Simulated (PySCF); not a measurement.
**C₂H₇NSSi: NMR shielding calculation**

System: C₂H₇NSSi.
Method: GIAO B3LYP/pcSseg-1 NMR shielding, non-relativistic, gas phase (PySCF 2.14.0).

The geometry comes from this level: PBE0-D3(BJ)/def2-SVP. Figures and captions count atoms from 1; the log counts them from 0 in places.

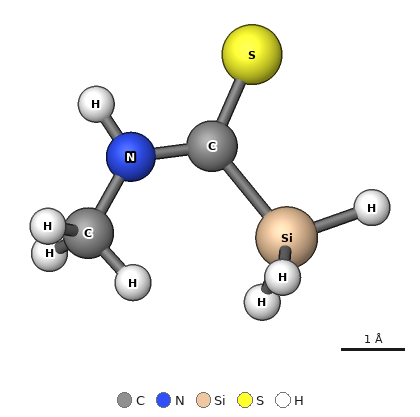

The structure as given in the input (ball-and-stick view, seen at a tilt).

**The input**
```
{"job": {"kind": "nmr", "xc": "B3LYP", "basis": "pcSseg-1", "pop": false}, "charge": 0, "multiplicity": 1}
C     -1.431688     0.093238     0.655259
N     -1.017629    -0.196468    -0.691783
C      0.233145    -0.246136    -1.171156
Si     1.720941     0.155728    -0.047812
S      0.562580    -0.653823    -2.741488
H     -2.225396     0.856705     0.663549
H     -1.809725    -0.806086     1.170904
H     -0.586852     0.486738     1.236546
H     -1.738279    -0.443925    -1.368178
H      1.757534    -0.796529     1.107950
H      1.583609     1.537091     0.517839
H      2.966821     0.050992    -0.845333
```

The first line tells a small driver script what to run in PySCF; the rest is the geometry in Å.

Hardware: 1 CPU thread, shared host.

Run as:
```bash
OMP_NUM_THREADS=1 python <driver script> task.json out
```

**What the program printed**
```
coarse grid: 10824 points
cycle   1  E = -822.7697440538  dE =  3.873e-01  |g| = 3.614e-01  |ddm| = 3.107e+00
cycle   2  E = -822.6232478635  dE =  1.465e-01  |g| = 7.874e-01  |ddm| = 1.676e+00
cycle   3  E = -822.8140880065  dE = -1.908e-01  |g| = 1.351e-01  |ddm| = 1.132e+00
cycle   4  E = -822.8182182480  dE = -4.130e-03  |g| = 3.847e-02  |ddm| = 1.621e-01
cycle   5  E = -822.8185887725  dE = -3.705e-04  |g| = 5.940e-03  |ddm| = 4.332e-02
cycle   6  E = -822.8185941152  dE = -5.343e-06  |g| = 4.269e-03  |ddm| = 8.951e-03
cycle   7  E = -822.8185978768  dE = -3.762e-06  |g| = 6.530e-04  |ddm| = 3.133e-03
final grid: 94688 points
cycle   8  E = -822.8503544711  dE = -1.491e-05  |g| = 4.563e-03  |ddm| = 1.618e-02
cycle   9  E = -822.8503409256  dE =  1.355e-05  |g| = 8.350e-03  |ddm| = 1.151e-02
cycle  10  E = -822.8503589441  dE = -1.802e-05  |g| = 1.648e-03  |ddm| = 9.809e-03
cycle  11  E = -822.8503597015  dE = -7.574e-07  |g| = 1.379e-04  |ddm| = 2.015e-03
cycle  12  E = -822.8503597052  dE = -3.675e-09  |g| = 5.159e-05  |ddm| = 1.521e-04
cycle  13  E = -822.8503597059  dE = -6.430e-10  |g| = 1.925e-05  |ddm| = 7.761e-05
```

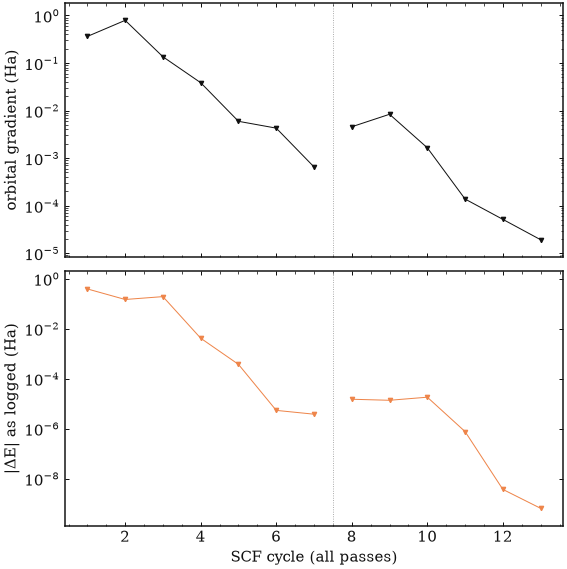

Convergence of the self-consistent field: orbital gradient and size of the energy change against the SCF cycle. The dotted line marks the change from a coarse to the final integration grid. The first 7 cycles use a coarse grid, the final grid takes over at cycle 8, and the field converges after 13 cycles in all.

```
converged SCF energy = -822.8503597059

GIAO shielding tensors (ppm)
atom      isotropic    diamagn.    paramagn.     s11        s22        s33       span
  0 C      141.989     246.067    -104.078    122.662    126.437    176.869     54.207
  1 N       87.942     323.762    -235.819    -54.875    128.396    190.307    245.182
  2 C      -42.910     257.353    -300.263   -197.373    -56.332    124.975    322.348
  3 Si     413.322     878.983    -465.661    341.879    437.014    461.074    119.195
  4 S      -55.001    1056.595   -1111.596   -650.715     29.870    455.843   1106.558
  5 H       28.211      28.585      -0.374     24.130     26.300     34.203     10.073
  6 H       28.134      28.986      -0.852     24.222     26.012     34.169      9.948
  7 H       28.211      31.209      -2.997     24.681     29.501     30.453      5.772
  8 H       24.699      32.498      -7.799     20.648     23.365     30.084      9.435
  9 H       26.901      29.079      -2.178     23.404     26.308     30.990      7.587
 10 H       26.825      28.984      -2.158     23.236     26.315     30.925      7.689
 11 H       27.017      28.303      -1.286     23.284     27.148     30.620      7.336
```

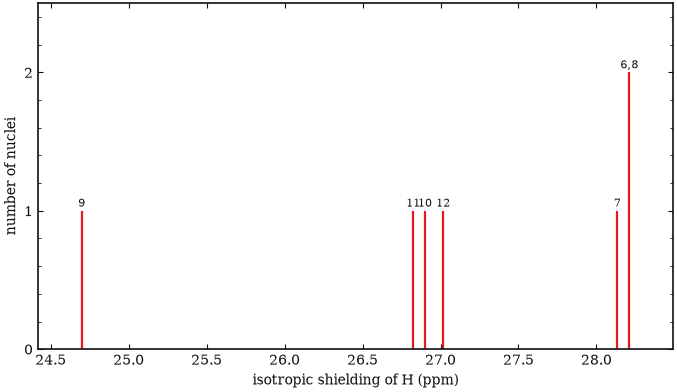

Isotropic shieldings of the hydrogen nuclei in this fixed geometry, labelled by atom number; shielding grows to the right, so chemical shift grows to the left. The least shielded is H9 (24.7 ppm), the most shielded H8 (28.2 ppm).

**Results in brief**

| quantity | value |
| --- | --- |
| outcome | converged |
| total energy | −822.850360 hartree |
| HOMO | −5.77 eV |
| LUMO | −1.45 eV |
| dipole moment | 4.43 D |
| isotropic shielding, C | −42.9 to 142.0 ppm |
| isotropic shielding, N | 87.9 ppm |
| isotropic shielding, Si | 413.3 ppm |
| isotropic shielding, S | −55.0 ppm |
| isotropic shielding, H | 24.7 to 28.2 ppm |
| wall time | 16 s |
| peak memory | 0.68 GiB |

Hardware used: one thread of Arm Neoverse N1. The machine was shared with other jobs.
